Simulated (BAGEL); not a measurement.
**CH7BSi (SMILES CB[SiH3]) at HF/6-311+G(d,p) (density fitting with qzvpp-jkfit)**

What is the energy change on altering one bond length of CH7BSi at HF/6-311+G** (density fitting with qzvpp-jkfit)? 

Program for the calculation: BAGEL 1.2.2.

### 1 The structure to begin with

The species is CH7BSi (10 atoms), meant as a singlet with charge 0. As SMILES, `CB[SiH3]`. The coordinates come from a PBE0-D4/def2-TZVP relaxation.

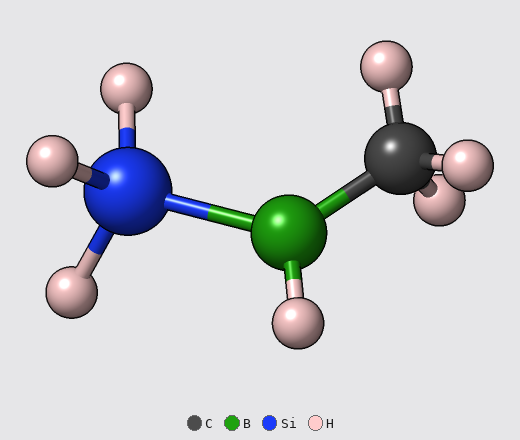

The structure, seen from a chosen angle (carbon dark grey, boron green, silicon blue, hydrogen pink).

### 2 A single-point energy at HF/6-311+G(d,p) (density fitting with qzvpp-jkfit)

input.json

```json
{ "bagel" : [

{
  "title" : "molecule",
  "basis" : "6-311+gss.json",
  "df_basis" : "qzvpp-jkfit",
  "angstrom" : "true",
  "geometry" : [
    { "atom" : "C", "xyz" : [      -1.087900,       0.975000,      -0.576900 ] },
    { "atom" : "B", "xyz" : [       0.112000,       0.000300,      -0.689900 ] },
    { "atom" : "Si", "xyz" : [       1.014100,      -0.883100,       0.884800 ] },
    { "atom" : "H", "xyz" : [      -1.958400,       0.307500,      -0.716200 ] },
    { "atom" : "H", "xyz" : [      -1.157900,       1.712200,      -1.380000 ] },
    { "atom" : "H", "xyz" : [      -1.228600,       1.454100,       0.393400 ] },
    { "atom" : "H", "xyz" : [       0.516800,      -0.288200,      -1.783700 ] },
    { "atom" : "H", "xyz" : [       1.154200,      -2.354100,       0.685500 ] },
    { "atom" : "H", "xyz" : [       0.324900,      -0.654200,       2.186700 ] },
    { "atom" : "H", "xyz" : [       2.393700,      -0.320800,       0.999300 ] }
  ]
},

{ "title" : "hf" },

{ "title" : "print", "file" : "orbitals.molden", "orbitals" : "true" }

]}
```

The basis set 6-311+G** is read from a file made from the Basis Set Exchange's data (not shown).

Launch:

```console
BAGEL_NUM_THREADS=1 BAGEL input.json > input.out
```

Log:

```text
* using 1 threads per process

  ===============================================================
  ===============================================================

  *** Geometry ***

  { "atom" : "C", "xyz" : [     -2.055833,      1.842483,     -1.090183 ] },
  { "atom" : "B", "xyz" : [      0.211649,      0.000567,     -1.303722 ] },
  { "atom" : "Si", "xyz" : [      1.916371,     -1.668817,      1.672030 ] },
  { "atom" : "H", "xyz" : [     -3.700840,      0.581091,     -1.353422 ] },
  { "atom" : "H", "xyz" : [     -2.188114,      3.235589,     -2.607822 ] },
  { "atom" : "H", "xyz" : [     -2.321718,      2.747851,      0.743418 ] },
  { "atom" : "H", "xyz" : [      0.976610,     -0.544619,     -3.370704 ] },
  { "atom" : "H", "xyz" : [      2.181122,     -4.448604,      1.295407 ] },
  { "atom" : "H", "xyz" : [      0.613972,     -1.236259,      4.132264 ] },
  { "atom" : "H", "xyz" : [      4.523437,     -0.606224,      1.888403 ] },

  Number of auxiliary basis functions:      404

  Since a DF basis is specified, we compute 2- and 3-index integrals:
    o Being stored without compression. Storage requirement is 0.043 GB

  Number of basis functions:      116
  Number of electrons      :       32

    * METHOD: MOLECULE                             0.20

  *** RHF ***

  === Nuclear Repulsion ===
    91.0613288949

      * DIIS with orbital gradients will be used.

  === RHF iteration (6-311+gss.json) ===
      0       -355.40099940          0.01797305           0.05
      1       -355.52981175          0.00781511           0.05
      2       -355.55296080          0.00151895           0.05
      3       -355.55486390          0.00018623           0.05
      4       -355.55490362          0.00005826           0.05
      5       -355.55490677          0.00001311           0.05
      6       -355.55490697          0.00000401           0.05
      7       -355.55490699          0.00000135           0.05
      8       -355.55490699          0.00000050           0.05
      9       -355.55490699          0.00000015           0.05
     10       -355.55490699          0.00000005           0.05
     11       -355.55490699          0.00000001           0.05
     12       -355.55490699          0.00000001           0.05
    * SCF iteration converged.

    * Permanent dipole moment:
           (    0.333178,    -0.214721,     0.208707) a.u.

    * METHOD: HF                                   0.88

    * METHOD: PRINT                                0.03

  ===============================================================
```

It took 1.3 s on 1 thread of Arm Neoverse V1, shared host; peak memory 0.13 GiB.

### 3 The distorted shape at the same level

job.json

```json
{ "bagel" : [

{
  "title" : "molecule",
  "basis" : "6-311+gss.json",
  "df_basis" : "qzvpp-jkfit",
  "angstrom" : true,
  "geometry" : [
    { "atom" : "C", "xyz" : [   -1.411734,    1.205796,    0.298123 ] },
    { "atom" : "B", "xyz" : [   -0.211834,    0.231096,    0.185123 ] },
    { "atom" : "Si", "xyz" : [    0.690266,   -0.652304,    1.759823 ] },
    { "atom" : "H", "xyz" : [   -2.282234,    0.538296,    0.158823 ] },
    { "atom" : "H", "xyz" : [   -1.481734,    1.942996,   -0.504977 ] },
    { "atom" : "H", "xyz" : [   -1.552434,    1.684896,    1.268423 ] },
    { "atom" : "H", "xyz" : [    0.516800,   -0.288200,   -1.783700 ] },
    { "atom" : "H", "xyz" : [    0.830366,   -2.123304,    1.560523 ] },
    { "atom" : "H", "xyz" : [    0.001066,   -0.423404,    3.061723 ] },
    { "atom" : "H", "xyz" : [    2.069866,   -0.090004,    1.874323 ] }
  ]
},
{
  "title" : "hf"
},
{
  "title" : "print",
  "file" : "orbitals.molden",
  "orbitals" : true
}

]}
```

The basis set 6-311+G** is read from a file made from the Basis Set Exchange's data (not shown).

Launch:

```console
BAGEL_NUM_THREADS=1 BAGEL job.json > job.out
```

Log:

```text
* using 1 threads per process

  ===============================================================
  ===============================================================

  *** Geometry ***

  { "atom" : "C", "xyz" : [     -2.667791,      2.278624,      0.563371 ] },
  { "atom" : "B", "xyz" : [     -0.400308,      0.436708,      0.349832 ] },
  { "atom" : "Si", "xyz" : [      1.304414,     -1.232676,      3.325583 ] },
  { "atom" : "H", "xyz" : [     -4.312797,      1.017232,      0.300132 ] },
  { "atom" : "H", "xyz" : [     -2.800071,      3.671730,     -0.954268 ] },
  { "atom" : "H", "xyz" : [     -2.933675,      3.183992,      2.396972 ] },
  { "atom" : "H", "xyz" : [      0.976610,     -0.544619,     -3.370704 ] },
  { "atom" : "H", "xyz" : [      1.569164,     -4.012463,      2.948961 ] },
  { "atom" : "H", "xyz" : [      0.002014,     -0.800118,      5.785818 ] },
  { "atom" : "H", "xyz" : [      3.911480,     -0.170083,      3.541957 ] },

  Number of auxiliary basis functions:      404

  Since a DF basis is specified, we compute 2- and 3-index integrals:
    o Being stored without compression. Storage requirement is 0.043 GB

  Number of basis functions:      116
  Number of electrons      :       32

    * METHOD: MOLECULE                             0.20

  *** RHF ***

  === Nuclear Repulsion ===
    88.9607230064

      * DIIS with orbital gradients will be used.

  === RHF iteration (6-311+gss.json) ===
      0       -355.27954221          0.01738646           0.05
      1       -355.40952997          0.00767822           0.05
      2       -355.43283318          0.00159355           0.05
      3       -355.43526932          0.00023014           0.05
      4       -355.43532745          0.00008499           0.05
      5       -355.43533397          0.00001948           0.05
      6       -355.43533447          0.00000590           0.05
      7       -355.43533452          0.00000190           0.05
      8       -355.43533453          0.00000070           0.05
      9       -355.43533453          0.00000025           0.05
     10       -355.43533453          0.00000009           0.05
     11       -355.43533453          0.00000004           0.05
     12       -355.43533453          0.00000001           0.06
     13       -355.43533453          0.00000000           0.06
    * SCF iteration converged.

    * Permanent dipole moment:
           (    0.672143,    -0.437538,    -0.830840) a.u.

    * METHOD: HF                                   0.94

    * METHOD: PRINT                                0.03

  ===============================================================
```

Wall time 1.4 s (1 thread of Arm Neoverse V1, shared host); peak memory 0.13 GiB.

### 4 What came out

At HF/6-311+G** (density fitting with qzvpp-jkfit):

| quantity | value |
| --- | --- |
| first shape: total energy | -355.55491 Eh |
| first shape: dipole moment | 1.14 D |
| first shape: HOMO energy | -10.85 eV |
| first shape: LUMO energy | 1.32 eV |
| first shape: HOMO–LUMO gap | 12.17 eV |
| distorted shape: total energy | -355.43533 Eh |
| distorted shape: dipole moment | 2.94 D |
| distorted shape: HOMO energy | -9.18 eV |
| distorted shape: LUMO energy | 1.11 eV |
| distorted shape: HOMO–LUMO gap | 10.29 eV |
| energy change with the B2–H7 bond stretched from 1.201 to 2.163 Å | 3.254 eV |

What this shows: One bond (distorted shape) is far stretched, which a spin-restricted single reference describes badly; a broken-symmetry solution may lie lower. With the B2–H7 bond stretched from 1.201 to 2.163 Å the energy rises by 3.25 eV (314 kJ/mol). The first shape isn't relaxed at this level, so the change isn't measured from a minimum. A restricted reference can't describe the breaking bond well at this length.
